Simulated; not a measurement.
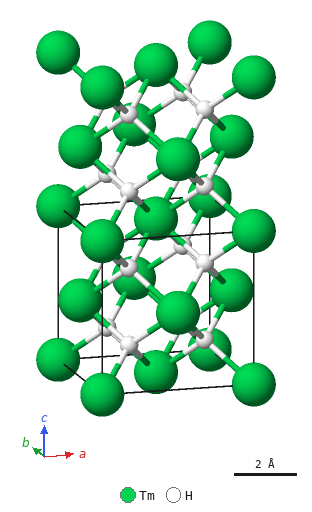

Starting structure of crystalline TmH$_{2}$ (a generated structure, set up in Fm-3m). The picture is a ball-and-stick view of the conventional cell (4 times the calculation's cell), repeated 1 × 1 × 2 with one cell outlined, seen slightly off an axis. Lengths and directions refer to the drawn axes.

Computed with DFT PBE, scalar-relativistic, plane waves, PAW; 4f electrons in the core of a trivalent norm-conserving potential; settings changed.

Input file:
```yaml
crystal:
  lattice:
    - [0.0, 2.56072104, 2.56072104]
    - [2.56072104, 0.0, 2.56072104]
    - [2.56072104, 2.56072104, 0.0]
  atoms:
    - { symbol: Tm, position: [0.0, 0.0, 0.0] }
    - { symbol: H, position: [0.25, 0.25, 0.25] }
    - { symbol: H, position: [0.75, 0.75, 0.75] }
basis:
  precision: f64
kpoints:
  mp_grid: { grid: [16, 16, 16] }
hamiltonian:
  xc: pbe
  pseudopotentials:
    kind: paw
    paw: { Tm: "pseudopotentials/pbe/nc/lanthanide_3plus/Tm.nc.paw" }
scf:
  occupations: { method: gaussian, width: 0.1 }
  mixing: { algorithm: anderson, beta: 0.9, ndim: 4 }
  eigensolver: { kind: davidson }
output:
  forces: true
  eigenvalues: true
  stress: true
relax:
  adjacent_minimum: "off"
  f_tol: 0.01
  max_steps: 80
  cell: { stress_tol: 0.05 }
```

Launched with:
```bash
dft run input.yaml --threads 1 --pin off --max-ram 2560MiB --backend cpu --events-out ev --progress --plain --runs-dir out
```

Q: What does the optimiser find from here?

A: No atom moves by more than 0.005 Å relative to the cell. Cell: a = b = c 5.121 → 5.073 Å (−0.9 %). Volume −2.8 %. Some distances before and after: Tm1–Tm1 3.621 → 3.587 Å, Tm1–H2 2.218 → 2.197 Å. The space group stays Fm-3m (No. 225). The energy falls by 2.4 meV per atom in 3 accepted moves (6 points after the start). All forces vanish by symmetry, so only the cell relaxes. Pressure: −2.39 GPa at the start and 0.00 GPa at the end. The line search rejected the trial step at point 1 of the run. The SCF was repeated twice at an unchanged geometry on a basis and grid sized afresh for the cell, which shifted the energy by 0.6 meV per atom at most. Cost: 50 s on 1 thread of Arm Neoverse V1, on a shared host, peak memory 0.33 GiB.

The structure at the end:

```xyz
3
Lattice="0.0000 2.5366 2.5366 2.5366 0.0000 2.5366 2.5366 2.5366 0.0000" Properties=species:S:1:pos:R:3 pbc="T T T"
Tm    5.0732    5.0732    5.0732
H     1.2683    1.2683    1.2683
H     3.8049    3.8049    3.8049
```

After the run, drawn alike:

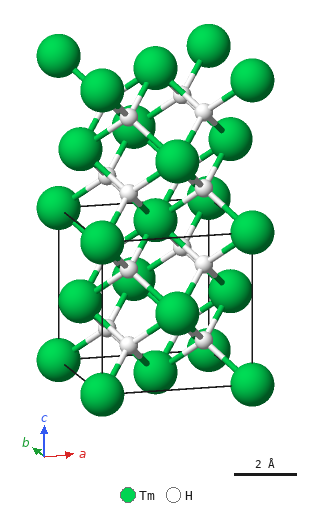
